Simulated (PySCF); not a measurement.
# C4H5ClO (SMILES C=C(C)C(=O)Cl): levels of theory compared

Wanted: a comparison of 6 runs (HF/STO-3G, HF/def2-SVP, SVWN5/6-31G, PBE0/def2-SVP, BLYP/def2-TZVP, CCSD(T)/def2-SVP) of C4H5ClO. The job is set up through a Python script.

The results are computed with PySCF 2.14.0.

### Step 1. The system as given

C4H5ClO: 11 atoms, total charge 0, spin state singlet. As SMILES, `C=C(C)C(=O)Cl`. The coordinates come from a GFN2-xTB relaxation. This is one conformer, not always the lowest.

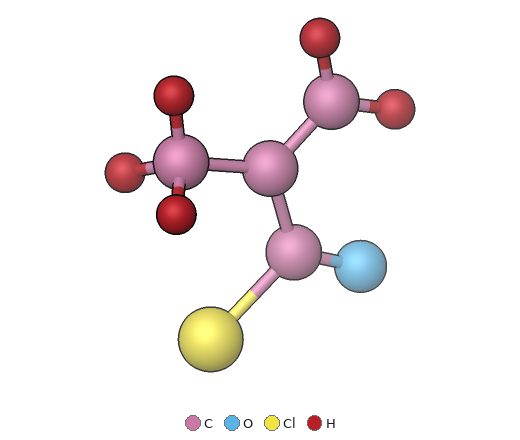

Viewed from a chosen angle; carbon pink, oxygen blue, chlorine yellow, hydrogen red.

### Step 2. Energy and forces at HF/STO-3G (run 1)

Input file run.py:

```python
import pyscf.grad
from pyscf import gto

mol = gto.M(
    atom=[
    ('C', (-0.487330, -1.257660, -0.709490)),
    ('C', (-0.113970, -0.116360, -0.128120)),
    ('C', (1.016970, -0.014350, 0.840790)),
    ('C', (-0.882120, 1.088730, -0.480900)),
    ('O', (-1.779530, 1.171560, -1.257340)),
    ('Cl', (-0.365890, 2.547200, 0.384180)),
    ('H', (0.017020, -2.187080, -0.508290)),
    ('H', (-1.311820, -1.283000, -1.401690)),
    ('H', (0.659440, 0.340070, 1.805860)),
    ('H', (1.760240, 0.695980, 0.483590)),
    ('H', (1.486990, -0.985090, 0.971400)),
],
    charge=0,
    max_memory=1860,
    basis='sto-3g',
    verbose=4,
)

myscf = mol.RHF()
myscf.conv_tol = 1e-10
myscf.kernel()
if not myscf.converged:
    myscf = myscf.newton().run(myscf.mo_coeff, myscf.mo_occ)

e_final = myscf.e_tot
print('Final energy', e_final)
grad = myscf.Gradients().kernel()
myscf.analyze()
```

On the command line:

```sh
$ OMP_NUM_THREADS=1 python run.py
```

The log of the run:

```text
PySCF version 2.14.0

[... 83 lines left out ...]
One-electron Energy =                -1483.475596917070561
[... 7 lines left out ...]
MO #3   energy= -11.2110080675125  occ= 2
[... 5 lines left out ...]
MO #9   energy= -7.80939023704851  occ= 2
[... 5 lines left out ...]
MO #15  energy= -0.822865940579278 occ= 2
[... 5 lines left out ...]
MO #21  energy= -0.527521419411289 occ= 2
[... 5 lines left out ...]
MO #27  energy= -0.336870721686426 occ= 2
[... 5 lines left out ...]
MO #33  energy= 0.668772885651937  occ= 0
[... 5 lines left out ...]
MO #39  energy= 1.05005406560733   occ= 0
[... 53 lines left out ...]
Dipole moment(X, Y, Z, Debye):  0.93833, -2.87453,  0.05544
```

Run time: 4.8 s. Hardware: 1 thread of Intel Xeon at 2.70GHz, shared host; peak memory 0.12 GiB.

### Step 3. Energy and forces at HF/def2-SVP (run 2)

Input file job.py:

```python
# C=C(C)C(=O)Cl
from pyscf import gto

system = gto.M(
    atom=[
    ('C', (-0.487330, -1.257660, -0.709490)),
    ('C', (-0.113970, -0.116360, -0.128120)),
    ('C', (1.016970, -0.014350, 0.840790)),
    ('C', (-0.882120, 1.088730, -0.480900)),
    ('O', (-1.779530, 1.171560, -1.257340)),
    ('Cl', (-0.365890, 2.547200, 0.384180)),
    ('H', (0.017020, -2.187080, -0.508290)),
    ('H', (-1.311820, -1.283000, -1.401690)),
    ('H', (0.659440, 0.340070, 1.805860)),
    ('H', (1.760240, 0.695980, 0.483590)),
    ('H', (1.486990, -0.985090, 0.971400)),
],
    charge=0,
    verbose=3,
    basis='def2-svp',
    spin=0,
    max_memory=1860,
)

mf = system.RHF()
mf.conv_tol = 1e-10
mf.kernel()
if not mf.converged:
    mf = mf.newton().run(mf.mo_coeff, mf.mo_occ)

e_final = mf.e_tot
print(f'total energy: {e_final:.8f} hartree')
grad = mf.nuc_grad_method().kernel()
dip = mf.dip_moment()
pop, q = mf.mulliken_pop()
```

On the command line:

```sh
$ OMP_NUM_THREADS=1 python job.py
```

The log of the run:

```text
converged SCF energy = -688.408404341532
total energy: -688.40840434 hartree
[... 8 lines left out ...]
Dipole moment(X, Y, Z, Debye):  1.98435, -2.68525,  1.05248
[... 125 lines left out ...]
charge of   10H =      0.03571
```

Run time: 14 s. Hardware: 1 thread of Intel Xeon at 2.70GHz, shared host; peak memory 0.28 GiB.

Runs 3 to 5 aren't shown in full; the table further down has their settings and results.

### Step 4. The energy at CCSD(T)/def2-SVP (run 6)

Input file calc.py:

```python
from pyscf import gto, cc

mol = gto.Mole()
mol.atom = [
    ('C', (-0.487330, -1.257660, -0.709490)),
    ('C', (-0.113970, -0.116360, -0.128120)),
    ('C', (1.016970, -0.014350, 0.840790)),
    ('C', (-0.882120, 1.088730, -0.480900)),
    ('O', (-1.779530, 1.171560, -1.257340)),
    ('Cl', (-0.365890, 2.547200, 0.384180)),
    ('H', (0.017020, -2.187080, -0.508290)),
    ('H', (-1.311820, -1.283000, -1.401690)),
    ('H', (0.659440, 0.340070, 1.805860)),
    ('H', (1.760240, 0.695980, 0.483590)),
    ('H', (1.486990, -0.985090, 0.971400)),
]
mol.verbose = 4
mol.basis = 'def2-svp'
mol.charge = 0
mol.max_memory = 1860
mol.build()

calc0 = mol.RHF()
calc0.conv_tol = 1e-10
calc0.kernel()
if not calc0.converged:
    calc0 = calc0.newton().run(calc0.mo_coeff, calc0.mo_occ)

mycc = cc.CCSD(calc0, frozen=10)
mycc.kernel()
e_t = mycc.ccsd_t()
e_tot = mycc.e_tot + e_t
print('E(%s) = %.9f' % ('CCSD(T)', e_tot))
dip = calc0.dip_moment()
pop, q = calc0.mulliken_pop()
```

On the command line:

```sh
$ OMP_NUM_THREADS=1 python calc.py
```

The log of the run:

```text
PySCF version 2.14.0

[... 71 lines left out ...]
converged SCF energy = -688.408404341532
[... 12 lines left out ...]
Init t2, MP2 energy = -689.259870203544  E_corr(MP2) -0.851465862012017
[... 14 lines left out ...]
CCSD converged
[... 3 lines left out ...]
Dipole moment(X, Y, Z, Debye):  1.98435, -2.68525,  1.05248
[... 125 lines left out ...]
charge of   10H =      0.03571
```

It took 2 min on 1 thread of Intel Xeon at 2.70GHz, shared host; peak memory 1 GiB.

### Step 5. The series

| run | level | integration grid | task | energy (Eh) | dipole moment (D) of the reference | HOMO energy (eV) | LUMO energy (eV) | wall time |
| --- | --- | --- | --- | --- | --- | --- | --- | --- |
| 1 | HF/STO-3G | – | gradient | -680.901484 | 3.02 | -9.17 | 5.31 | 4.8 s |
| 2 | HF/def2-SVP | – | gradient | -688.408404 | 3.50 | -10.74 | 1.94 | 14 s |
| 3 | SVWN5/6-31G | 5 | gradient | -687.279067 | 3.46 | -6.90 | -3.10 | 32 s |
| 4 | PBE0/def2-SVP | 5 | gradient | -690.112158 | 3.09 | -8.25 | -1.99 | 56 s |
| 5 | BLYP/def2-TZVP | 5 | gradient | -690.867411 | 3.11 | -6.72 | -2.96 | 6.8 min |
| 6 | CCSD(T)/def2-SVP | – | energy | -689.337596 | 3.50 | -10.74 | 1.94 | 2 min |

### Step 6. What came out

| quantity | value |
| --- | --- |
| run 6: total energy | -689.33760 Eh |
| run 6: dipole moment (Hartree–Fock density) | 3.50 D |
| run 6: HOMO energy (Hartree–Fock orbitals) | -10.74 eV |
| run 6: LUMO energy (Hartree–Fock orbitals) | 1.94 eV |
| run 6: HOMO–LUMO gap (Hartree–Fock orbitals) | 12.68 eV |
| run 6: correlation energy (10 core orbitals frozen) | -929.2 mEh |
| run 6: (T) correction | -32.07 mEh |
| run 6: T1 diagnostic | 0.014 |

What this shows: Over runs 1, 2, 3, 4, 5 the dipole moment (its size) runs from 3.02 D (HF/STO-3G) to 3.50 D (HF/def2-SVP). Over runs 1, 2, 3, 4, 5 the HOMO–LUMO gap runs from 3.75 eV (BLYP/def2-TZVP) to 14.47 eV (HF/STO-3G). The two ends differ in method and basis. Totals of different functionals can't be ranked against each other. In run 1 the basis is minimal, so the values are rough. All runs together took 11 min, the longest 6.8 min.
